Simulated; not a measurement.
# KHg3S2: from a guess to a relaxed structure, part 3 of 3

The task: take a trial cell of KHg3S2 to zero force and stress.

DFT PBE, scalar-relativistic, plane waves, PAW. The steps go on from the part before.

### 5 Second relaxation, mesh chosen anew

Contents of input.yaml:

```yaml
crystal:
  lattice:
    - [4.3460102686, 0.0, 0.0]
    - [0.0, 4.3460102686, 0.0]
    - [0.0, 0.0, 8.1923236906]
  atoms:
    - { symbol: K, position: [0.0, 0.0, 0.0] }
    - { symbol: Hg, position: [0.0, 0.5, 0.3647182062] }
    - { symbol: Hg, position: [0.5, 0.0, 0.6352817938] }
    - { symbol: Hg, position: [0.5, 0.5, 0.0] }
    - { symbol: S, position: [0.0, 0.5, 0.6875723846] }
    - { symbol: S, position: [0.5, 0.0, 0.3124276154] }
basis:
  ecutwfc: 420
kpoints:
  mp_grid: { grid: [10, 10, 6] }
hamiltonian:
  xc: pbe
scf:
  occupations: { method: gaussian, width: 0.1 }
output:
  forces: true
  stress: true
  eigenvalues: true
  write_density: true
  write_potential: true
  elf: true
  volumetric_format: npy
relax:
  adjacent_minimum: "off"
  f_tol: 0.01
  max_steps: 80
  cell: { stress_tol: 0.05 }
```

Command:

```console
$ dft run input.yaml --threads 1 --pin off --max-ram 2560MiB --backend cpu --events-out ev --progress --plain --runs-dir out
```

The log of the run:

```text
Warning: RAYON_NUM_THREADS=1 ignored (pool sized by the plan → 1); use --threads N
Engine: dft, x86_64-unknown-linux-gnu
Pseudopotentials: kind: paw
Pseudopotential: K, paw, valence charge 9, recommended cutoff 420 eV (normal), K.paw
Pseudopotential: Hg, paw, valence charge 20, recommended cutoff 420 eV (normal), Hg.paw
Pseudopotential: S, paw, valence charge 6, recommended cutoff 420 eV (normal), S.paw
Functional definition: PBE
  parameter kappa = 0.804
  parameter beta = 0.06672455060314922
  exchange = pbe_x(kappa = kappa, mu = beta*pi^2/3)
  correlation = pbe_c(beta = beta)
Crystal: 6 atoms, lattice volume = 154.735 Å³
Basis set: ecut = 420 eV, 3035 PW (Γ), exchange–correlation on 60×60×120 points (8 copies of the dense FFT grid, shifted against one another)
Bands: 49, of which v1, the nominal top of the filled ones, is band 41 counted from 1 (40 counted from 0)
Symmetry: 8 space group operations
Space group: P-4m2 (ITA 115), of the structure as read, at distance tolerance 5.4e-5 Å
k-points: 84 of 600 (time reversal used)
Non-local potential: K, projectors of the file, l = 0: 3, l = 1: 2, l = 2: 2
Non-local potential: Hg, projectors of the file, l = 0: 3, l = 1: 2, l = 2: 2, l = 3: 1
Non-local potential: S, projectors of the file, l = 0: 2, l = 1: 2, l = 2: 2
PAW form: soft (Blöchl's): semilocal exchange-correlation on the pseudo side does not see the compensation charge
PAW one-centre angular grid: K, 110 points (default); XC on 64 Gauss nodes
PAW one-centre angular grid: Hg, 590 points (default); XC on 64 Gauss nodes
PAW one-centre angular grid: S, 110 points (default); XC on 64 Gauss nodes
Initial density: superposition of atomic densities (neutral atoms: chi_scale 0, normalization atom), corrected by the library's trained network
Initial wavefunctions: pseudopotential atomic-orbital guess
Functional: x = pbe(κ = 0.804, μ = 0.2195149727645171), c = pbe(β = 0.06672455060314922)
SCF iter   1: F=—  HF=-44782.594523 eV  |F-HF|=—  |Δ(HF+E_count)|=         —  Δρ=2.69e-3  dr2=1.05e-2  ethr=1.77e-3  ⟨swp⟩=7.1  Hψ=15269  notcnv=0  defer=64
preconditioner: auto → Kerker (q_TF=auto, 2.449 Å⁻¹)  [metal: Δε(μ)=0.021 eV  Ē_g=10.302 eV  σ=0.100 eV  W_gap=0.12  n_scr=38 (ndim 8)  ℏωp=22.1 eV  f_vac=0.008  D(μ)=1.37/eV (n_scr^D=2)]
SCF iter   2: F=—  HF=-44782.594736 eV  |F-HF|=—  |Δ(HF+E_count)|=   2.13e-4  Δρ=1.58e-3  dr2=4.30e-3  ethr=1.30e-5  ⟨swp⟩=2.0  Hψ=6115  notcnv=0  defer=82
SCF iter   3: F=—  HF=-44782.593829 eV  |F-HF|=—  |Δ(HF+E_count)|=   9.07e-4  Δρ=3.15e-4  dr2=3.48e-4  ethr=5.30e-6  ⟨swp⟩=2.0  Hψ=5956  notcnv=0  defer=82
SCF iter   4: F=—  HF=-44782.593814 eV  |F-HF|=—  |Δ(HF+E_count)|=   1.51e-5  Δρ=1.61e-4  dr2=1.60e-4  ethr=4.29e-7  ⟨swp⟩=1.0  Hψ=3880  notcnv=0  defer=82
SCF iter   5: F=—  HF=-44782.593794 eV  |F-HF|=—  |Δ(HF+E_count)|=   1.96e-5  Δρ=5.21e-5  dr2=2.44e-5  ethr=1.98e-7  ⟨swp⟩=2.0  Hψ=4405  notcnv=0  defer=82
SCF iter   6: F=—  HF=-44782.593971 eV  |F-HF|=—  |Δ(HF+E_count)|=   1.77e-4  Δρ=2.39e-5  dr2=5.39e-6  ethr=3.01e-8  ⟨swp⟩=2.0  Hψ=4331  notcnv=0  defer=82
SCF iter   7: F=—  HF=-44782.593970 eV  |F-HF|=—  |Δ(HF+E_count)|=   1.03e-6  Δρ=1.11e-5  dr2=5.75e-7  ethr=6.65e-9  ⟨swp⟩=2.0  Hψ=4448  notcnv=0  defer=82
SCF iter   8: F=-44782.593970 eV  HF=-44782.593970 eV  |F-HF|=1.31e-10  |Δ(HF+E_count)|=   2.03e-8  Δρ=4.06e-6  dr2=7.10e-8  ethr=1.23e-10  ⟨swp⟩=11.8  Hψ=29277  notcnv=0
SCF 1 converged in 8 iterations: F = -44782.593970 eV  dr2 = 7.10e-8
relax step   1: F+E_penalty+E_count = -44782.59397002 eV  Δ(F+E_penalty+E_count) = +0.000e0 eV  max|allowed force component| = 1.608e-2 eV/Å  Δτ_max = 0.0000 Å  P = -0.047 GPa  Ω = 154.735 Å³  (8 SCF iters, dr2 threshold 1.00e-7 eV, accepted)
Crystal: 6 atoms, lattice volume = 154.501 Å³
Initial density: handed on by an earlier stage of this run
Initial wavefunctions: those handed on with the density
iter 1 solved again at ethr=2.13e-7 eV; its pass at ethr=3.10e-3 eV (dr2=1.73e-4 eV) is discarded
SCF iter   1: F=—  HF=-44782.594175 eV  |F-HF|=—  |Δ(HF+E_count)|=         —  Δρ=4.02e-4  dr2=1.82e-4  ethr=2.13e-7  ⟨swp⟩=3.0  Hψ=20046  notcnv=0
preconditioner: auto → Kerker (q_TF=auto, 2.450 Å⁻¹)  [metal: Δε(μ)=0.019 eV  Ē_g=10.293 eV  σ=0.100 eV  W_gap=0.11  n_scr=38 (ndim 8)  ℏωp=22.2 eV  f_vac=0.007  D(μ)=1.37/eV (n_scr^D=2)]
SCF iter   2: F=—  HF=-44782.594166 eV  |F-HF|=—  |Δ(HF+E_count)|=   9.76e-6  Δρ=2.25e-4  dr2=7.73e-5  ethr=2.13e-7  ⟨swp⟩=1.0  Hψ=4116  notcnv=0
SCF iter   3: F=—  HF=-44782.594346 eV  |F-HF|=—  |Δ(HF+E_count)|=   1.80e-4  Δρ=3.50e-5  dr2=1.05e-5  ethr=9.54e-8  ⟨swp⟩=2.0  Hψ=4507  notcnv=0
SCF iter   4: F=—  HF=-44782.594339 eV  |F-HF|=—  |Δ(HF+E_count)|=   6.67e-6  Δρ=1.65e-5  dr2=2.65e-6  ethr=1.30e-8  ⟨swp⟩=1.7  Hψ=4246  notcnv=0
SCF iter   5: F=—  HF=-44782.594338 eV  |F-HF|=—  |Δ(HF+E_count)|=   5.66e-7  Δρ=8.80e-6  dr2=4.24e-7  ethr=3.27e-9  ⟨swp⟩=2.0  Hψ=4516  notcnv=0
SCF iter   6: F=—  HF=-44782.594338 eV  |F-HF|=—  |Δ(HF+E_count)|=   5.08e-8  Δρ=2.80e-6  dr2=2.30e-8  ethr=5.23e-10  ⟨swp⟩=2.7  Hψ=6078  notcnv=0
SCF iter   7: F=-44782.594338 eV  HF=-44782.594338 eV  |F-HF|=4.22e-10  |Δ(HF+E_count)|=   3.55e-9  Δρ=9.85e-7  dr2=3.40e-9  ethr=1.99e-11  ⟨swp⟩=7.5  Hψ=21395  notcnv=0
SCF 2 converged in 7 iterations: F = -44782.594338 eV  dr2 = 3.40e-9
relax step   2: F+E_penalty+E_count = -44782.59433831 eV  Δ(F+E_penalty+E_count) = -3.683e-4 eV  max|allowed force component| = 8.757e-3 eV/Å  Δτ_max = 0.0085 Å  P = -0.021 GPa  Ω = 154.501 Å³  energy of the carried Pulay correction = +3.945e-5 eV  (7 SCF iters, dr2 threshold 1.62e-8 eV, accepted)
Crystal: 6 atoms, lattice volume = 154.299 Å³
iter 1 solved again at ethr=1.04e-7 eV; its pass at ethr=3.10e-3 eV (dr2=8.43e-5 eV) is discarded
SCF iter   1: F=—  HF=-44782.594309 eV  |F-HF|=—  |Δ(HF+E_count)|=         —  Δρ=1.30e-4  dr2=3.59e-5  ethr=1.04e-7  ⟨swp⟩=2.0  Hψ=17019  notcnv=0
preconditioner: auto → Kerker (q_TF=auto, 2.450 Å⁻¹)  [metal: Δε(μ)=0.019 eV  Ē_g=10.297 eV  σ=0.100 eV  W_gap=0.11  n_scr=38 (ndim 8)  ℏωp=22.2 eV  f_vac=0.007  D(μ)=1.36/eV (n_scr^D=2)]
SCF iter   2: F=—  HF=-44782.594504 eV  |F-HF|=—  |Δ(HF+E_count)|=   1.95e-4  Δρ=7.36e-5  dr2=1.79e-5  ethr=4.44e-8  ⟨swp⟩=1.0  Hψ=4116  notcnv=0
SCF iter   3: F=—  HF=-44782.594476 eV  |F-HF|=—  |Δ(HF+E_count)|=   2.78e-5  Δρ=1.83e-5  dr2=3.46e-6  ethr=2.21e-8  ⟨swp⟩=1.8  Hψ=4821  notcnv=0
SCF iter   4: F=—  HF=-44782.594493 eV  |F-HF|=—  |Δ(HF+E_count)|=   1.77e-5  Δρ=1.19e-5  dr2=1.04e-6  ethr=4.28e-9  ⟨swp⟩=2.1  Hψ=5942  notcnv=0
SCF iter   5: F=—  HF=-44782.594493 eV  |F-HF|=—  |Δ(HF+E_count)|=   2.71e-7  Δρ=4.70e-6  dr2=7.36e-8  ethr=1.29e-9  ⟨swp⟩=2.1  Hψ=4745  notcnv=0
SCF iter   6: F=—  HF=-44782.594493 eV  |F-HF|=—  |Δ(HF+E_count)|=   4.05e-9  Δρ=1.53e-6  dr2=9.97e-9  ethr=9.09e-11  ⟨swp⟩=2.5  Hψ=5660  notcnv=0
SCF iter   7: F=-44782.594493 eV  HF=-44782.594493 eV  |F-HF|=6.55e-11  |Δ(HF+E_count)|=   1.46e-9  Δρ=6.77e-7  dr2=1.12e-9  ethr=1.11e-11  ⟨swp⟩=7.0  Hψ=19954  notcnv=0
SCF 3 converged in 7 iterations: F = -44782.594493 eV  dr2 = 1.12e-9
relax step   3: F+E_penalty+E_count = -44782.59449322 eV  Δ(F+E_penalty+E_count) = -1.549e-4 eV  max|allowed force component| = 1.758e-3 eV/Å  Δτ_max = 0.0019 Å  P = -0.002 GPa  Ω = 154.299 Å³  energy of the carried Pulay correction = +7.363e-5 eV  (7 SCF iters, dr2 threshold 8.99e-9 eV, accepted)
Initial wavefunctions: pseudopotential atomic-orbital guess (no wavefunctions were taken with the density)
iter 1 solved again at ethr=1.49e-7 eV; its pass at ethr=3.10e-3 eV (dr2=1.20e-4 eV) is discarded
SCF iter   1: F=—  HF=-44782.594234 eV  |F-HF|=—  |Δ(HF+E_count)|=         —  Δρ=5.58e-6  dr2=9.44e-9  ethr=1.49e-7  ⟨swp⟩=3.0  Hψ=25957  notcnv=0
eigensolver tolerance schedule: the retry pair's looser diagonalisation over-reported the residual by 12760.14 of it (diagonalisation noise at 1.58 of the residual, at the tolerance the schedule requests for it); recorded, not acted on — ethr = c·dr2/N_el stays at c = 1.0e-1
preconditioner: auto → Kerker (q_TF=auto, 2.450 Å⁻¹)  [metal: Δε(μ)=0.019 eV  Ē_g=10.297 eV  σ=0.100 eV  W_gap=0.11  n_scr=38 (ndim 8)  ℏωp=22.2 eV  f_vac=0.008  D(μ)=1.36/eV (n_scr^D=2)]
SCF iter   2: F=—  HF=-44782.594427 eV  |F-HF|=—  |Δ(HF+E_count)|=   1.93e-4  Δρ=2.98e-6  dr2=2.85e-9  ethr=1.17e-11  ⟨swp⟩=3.1  Hψ=9762  notcnv=0
SCF iter   3: F=—  HF=-44782.594427 eV  |F-HF|=—  |Δ(HF+E_count)|=   3.57e-9  Δρ=6.27e-7  dr2=3.13e-10  ethr=3.52e-12  ⟨swp⟩=2.0  Hψ=5819  notcnv=0
SCF iter   4: F=—  HF=-44782.594427 eV  |F-HF|=—  |Δ(HF+E_count)|=  2.26e-10  Δρ=1.46e-7  dr2=8.53e-11  ethr=1.00e-12  ⟨swp⟩=1.1  Hψ=4124  notcnv=0
iter 5 did not close the SCF: its close was put off for the readings that it lacked (scf_convergence_deferred on its scf_iter line)
SCF iter   5: F=-44782.594427 eV  HF=-44782.594427 eV  |F-HF|=7.28e-12  |Δ(HF+E_count)|=  2.18e-11  Δρ=5.99e-8  dr2=1.66e-11  ethr=1.00e-12  ⟨swp⟩=1.0  Hψ=4116  notcnv=0
iter 6 did not close the SCF: its close was put off for the readings that it lacked (scf_convergence_deferred on its scf_iter line)
SCF iter   6: F=-44782.594427 eV  HF=-44782.594427 eV  |F-HF|=0.00e0  |Δ(HF+E_count)|=    0.00e0  Δρ=2.96e-8  dr2=3.31e-12  ethr=1.00e-12  ⟨swp⟩=1.0  Hψ=4116  notcnv=0
iter 7 did not close the SCF: its close was put off for the readings that it lacked (scf_convergence_deferred on its scf_iter line)
SCF iter   7: F=-44782.594427 eV  HF=-44782.594427 eV  |F-HF|=7.28e-12  |Δ(HF+E_count)|=    0.00e0  Δρ=1.28e-8  dr2=9.09e-13  ethr=1.00e-12  ⟨swp⟩=1.0  Hψ=4116  notcnv=0
iter 8 did not close the SCF: its close was put off for the readings that it lacked (scf_convergence_deferred on its scf_iter line)
SCF iter   8: F=-44782.594427 eV  HF=-44782.594427 eV  |F-HF|=1.46e-11  |Δ(HF+E_count)|=    0.00e0  Δρ=5.01e-9  dr2=1.62e-13  ethr=1.00e-12  ⟨swp⟩=1.0  Hψ=4116  notcnv=0
SCF iter   9: F=-44782.594427 eV  HF=-44782.594427 eV  |F-HF|=2.91e-11  |Δ(HF+E_count)|=  7.28e-12  Δρ=1.95e-9  dr2=9.25e-15  ethr=1.00e-12  ⟨swp⟩=3.1  Hψ=13046  notcnv=0
SCF 4 converged in 9 iterations: F = -44782.594427 eV  dr2 = 9.25e-15
relax step   4: F+E_penalty+E_count = -44782.59442686 eV  Δ(F+E_penalty+E_count) = +6.636e-5 eV  max|allowed force component| = 1.756e-3 eV/Å  Δτ_max = 0.0000 Å  P = -0.002 GPa  Ω = 154.299 Å³  stress off target by 3.28e-2 GPa  SCF on the basis re-selected at this cell (its energy is not comparable with the rows above)  (9 SCF iters)
basis re-selected at this cell: Δ(F+E_penalty+E_count) = +6.636e-5 eV, ΔP = +0.000 GPa vs the last step (what re-selecting the basis moved, of the pressure what is left beyond the Pulay correction that the steps carried, after the strain that the cell walked since its last selection, with what the two solves' SCF thresholds leave and, on support functions, any second-order correction that the steps lacked; it is no measure of the basis error at this ecutwfc). This SCF's stress stands 3.28e-2 GPa from its target on what of the cell is left free (relax.cell.stress_tol is 5.00e-2 GPa) and its largest allowed force component is 1.76e-3 eV/Å (relax.f_tol is 1.00e-2 eV/Å): within both
SCF converged after 9 iterations
Free energy (F): -44782.594427 eV
Harris-Foulkes:  -44782.594427 eV  (|F-HF|=2.91e-11)
Internal energy: -44782.587623 eV  (E = F + TS)
E sigma→0 (E₀):  -44782.591025 eV
Entropy (-TS):   -0.006804 eV (-1.134 meV/atom)
Fermi energy:    8.775862 eV
--- Per-component energies (eV) ---
  E_band       = -1518.335944
  E_kinetic    = 2276.429966
  E_local      = -10117.873508  (includes V_loc(G=0)·N_el)
  E_nonlocal   = 289.845647
  E_hartree    = 4262.312852
  E_xc         = -987.877410
  E_vxc        = -1122.698423  (∫ρ·V_xc dr)
  E_paw        = -31818.324469  (= ΣΔE_a)
  E_vpaw       = -1368.668131  (= ΣTr[D̂ρ^β])
  E_aug_tail   = 0.002798  (compensation charges beyond the density's cutoff)
  E_ewald      = -8687.103498
  E_smearing   = -0.006804  (= −TS)
  E_closure    = 0.000000  (closes the sum)
  Σ components = -44782.594427   (vs F -44782.594427, Δ=0.00e0)
--- Forces (eV/Å), atoms counted from 1 ---
  atom   1  K     -0.00000000     0.00000000    -0.00000000
  atom   2  Hg     0.00000000     0.00000000     0.00175569
  atom   3  Hg     0.00000000    -0.00000000    -0.00175569
  atom   4  Hg    -0.00000000    -0.00000000     0.00000000
  atom   5  S      0.00000000     0.00000000    -0.00002889
  atom   6  S     -0.00000000    -0.00000000     0.00002889
  max |Σ_I F_I| component: 3.23e-17 eV/Å
--- Stress (GPa, compression-positive) ---
       -0.019481      -0.000000       0.000000
       -0.000000      -0.019481       0.000000
        0.000000       0.000000       0.032756
  P = ⅓ Tr σ = -0.0021 GPa (-0.021 kbar)
--- Band table (eV; the first three rows and the last of 84) ---
  k-point 0: bands = ["-105.6892", "-105.3678", "-105.3678", "-54.1929", "-54.1929", "-54.0373", "-53.8589", "-53.8579", "-53.8229", "-53.8229", "-53.8110", "-53.8110", "-21.4752", "-5.0587", "-5.0587", "-5.0037", "-3.5229", "-3.1102", "2.0563", "2.1590", "2.3367", "2.3468", "2.3468", "2.5432", "2.5466", "2.6095", "2.6183", "2.6183", "2.6870", "2.7754", "2.8850", "2.8850", "2.8922", "3.8045", "5.1408", "5.9599", "6.7009", "6.7009", "7.4520", "7.4520", "8.2653", "9.2207", "12.4498", "14.0570", "14.0570", "14.0756", "14.5389", "15.0069", "15.1957"]
  k-point 1: bands = ["-105.6892", "-105.3678", "-105.3678", "-54.1929", "-54.1929", "-54.0373", "-53.8589", "-53.8579", "-53.8229", "-53.8229", "-53.8110", "-53.8110", "-21.4752", "-5.0588", "-5.0588", "-5.0072", "-3.4988", "-3.1292", "2.0371", "2.1593", "2.3380", "2.3483", "2.3483", "2.4547", "2.5628", "2.6085", "2.6307", "2.6307", "2.6859", "2.7793", "2.8683", "2.8683", "2.8930", "3.9518", "5.0596", "6.1244", "6.7162", "6.7162", "7.4399", "7.4399", "8.2655", "8.8605", "12.7706", "13.6885", "14.0200", "14.0200", "14.8974", "15.2381", "15.2468"]
  k-point 2: bands = ["-105.6892", "-105.3678", "-105.3678", "-54.1929", "-54.1929", "-54.0373", "-53.8589", "-53.8579", "-53.8229", "-53.8229", "-53.8110", "-53.8110", "-21.4752", "-5.0588", "-5.0588", "-5.0141", "-3.4408", "-3.1773", "2.0022", "2.1598", "2.2889", "2.3511", "2.3511", "2.3810", "2.5682", "2.6107", "2.6633", "2.6633", "2.6839", "2.7866", "2.8273", "2.8273", "2.8945", "4.2538", "4.8830", "6.5496", "6.7482", "6.7482", "7.4142", "7.4142", "7.9843", "8.4131", "12.9121", "13.8276", "13.9454", "13.9454", "14.8782", "15.4216", "15.4216"]
  k-point 83: bands = ["-105.6892", "-105.3678", "-105.3678", "-54.1931", "-54.1931", "-54.0372", "-53.8584", "-53.8584", "-53.8236", "-53.8225", "-53.8117", "-53.8106", "-21.4650", "-5.1756", "-5.1756", "-4.9261", "-3.0849", "-3.0849", "2.1283", "2.3502", "2.3658", "2.3755", "2.3755", "2.5043", "2.5317", "2.5658", "2.5658", "2.7231", "2.7771", "2.9238", "2.9238", "3.0055", "3.0055", "5.1018", "5.4152", "5.4757", "5.4757", "5.5562", "6.5548", "7.6975", "8.1880", "8.1880", "11.2298", "11.2298", "13.2744", "14.1398", "14.7665", "14.7893", "16.0551"]
--- Relaxed structure (3 steps of the walk, 3 accepted, 1 SCFs on fresh bases) ---
  F+E_penalty+E_count = -44782.59442686 eV   max|allowed force component| = 1.756e-3 eV/Å   (the final SCF, on the basis selected at the relaxed cell)
  cell:  # Å, volume = 154.2986 Å³
    - [4.338263038345539, -1.9488498507245696e-35, -5.456779582028795e-34]
    - [-1.9488498507245696e-35, 4.338263038345539, 0.0]
    - [-1.0286147956718352e-33, 0.0, 8.198420085150266]
  atoms:
    - { symbol: K, position: [4.357631471015485e-34, 2.5733559082448787e-85, -3.970310061342674e-20] }
    - { symbol: Hg, position: [3.6929080262843085e-35, 0.5, 0.36344849513526206] }
    - { symbol: Hg, position: [0.5, 6.780050597745554e-70, 0.636551504864738] }
    - { symbol: Hg, position: [0.5, 0.5, -3.970310061342674e-20] }
    - { symbol: S, position: [-8.49368846045391e-34, 0.5, 0.6866319593081419] }
    - { symbol: S, position: [0.5, 3.337752177741934e-70, 0.313368040691858] }
```

Wall time 2.1 min (1 thread of INTEL XEON PLATINUM 8581C at 2.30GHz (Emerald Rapids), shared host); peak memory 0.73 GiB.

The steps of the relaxation:

```
step  E - E(step 1) (eV/cell)  largest force component (eV/Å)  pressure (GPa)  volume (Å³)
   1                   0.0000                          0.0161           -0.05       154.74
   2                  -0.0004                          0.0088           -0.02       154.50
   3                  -0.0005                          0.0018            0.00       154.30
   4                  -0.0005                          0.0018            0.00       154.30
```

Step 1 is the start. Step 4 repeats the geometry before it on a plane-wave basis chosen anew for that cell, so its energy need not be comparable with the rows above.

|  | before | after | change |
| --- | --- | --- | --- |
| a (Å) | 4.346 | 4.338 | -0.2 % |
| b (Å) | 4.346 | 4.338 | -0.2 % |
| c (Å) | 8.192 | 8.198 | +0.1 % |
| volume (Å³/atom) | 25.79 | 25.72 | -0.3 % |
| shortest distance (Å) | 2.645 | 2.650 | +0.2 % |
| space group (0.01 Å) | P-4m2 | P-4m2 | same |

The run keeps the 8 symmetry operations of the start, so it could not have lowered the symmetry.

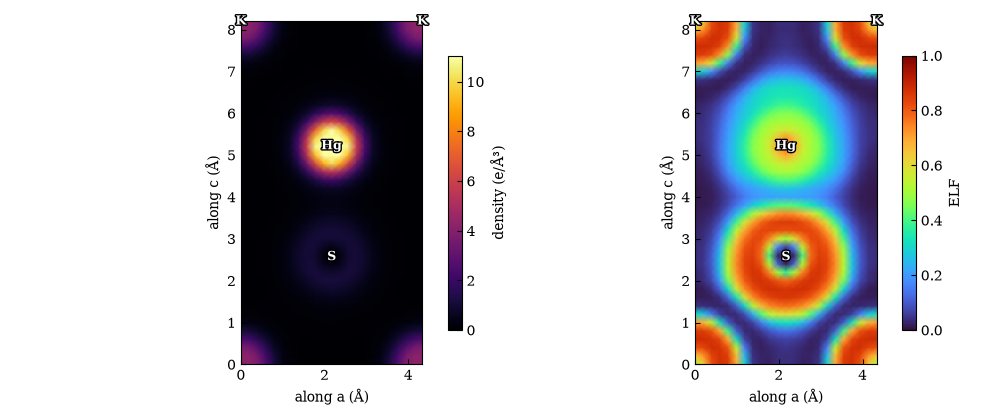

Density (left) and ELF (right) in a lattice plane of the grid's cell (edges 4.34 and 8.20 Å, at 0.000 of the third edge), which holds K and Hg and S. Only atoms in the plane are labelled; the density scale stops at 11.05 e/Å³. Both are smooth fields of the valence electrons: close to the nuclei they are not physical.

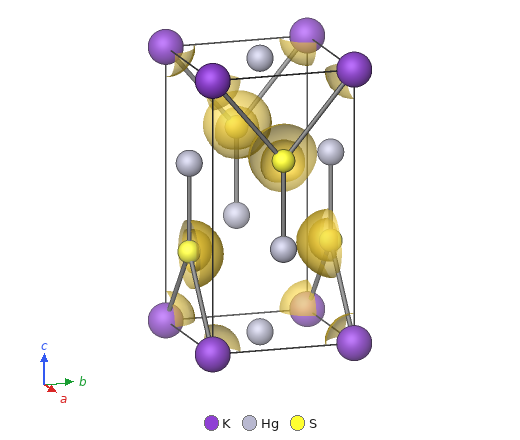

Surface of ELF = 0.82, drawn in one cell.

Outside the cores ELF peaks at 0.88 in the shell around S, 0.9 Å from S.

### 6 Summary of results

The summary covers parts 1 to 3. Changes of volume or cell count from the first structure of part 1.

| quantity | value |
| --- | --- |
| symmetry at the end (tolerance 0.05 Å) | space group P-4m2 (No. 115) |
| conventional cell | a = 4.338 Å, b = 4.338 Å, c = 8.198 Å, α = 90.00°, β = 90.00°, γ = 90.00° |
| volume | 25.72 Å³/atom |
| energy over the elements | -0.06 eV/atom |
| gap on the mesh | none (metal) |

The space group P-4m2 (No. 115) is kept, and the volume per atom shrinks by 7.3 % from the first guess. A negative formation energy is needed for stability but isn't enough; other structures and compounds were not set against it here. No finished test with a distortion of lower symmetry is shown, so the end may be a saddle point. Spin-orbit coupling is left out for Hg. The final runs have no spin polarisation, so no magnetic state was tried and one may lie lower.
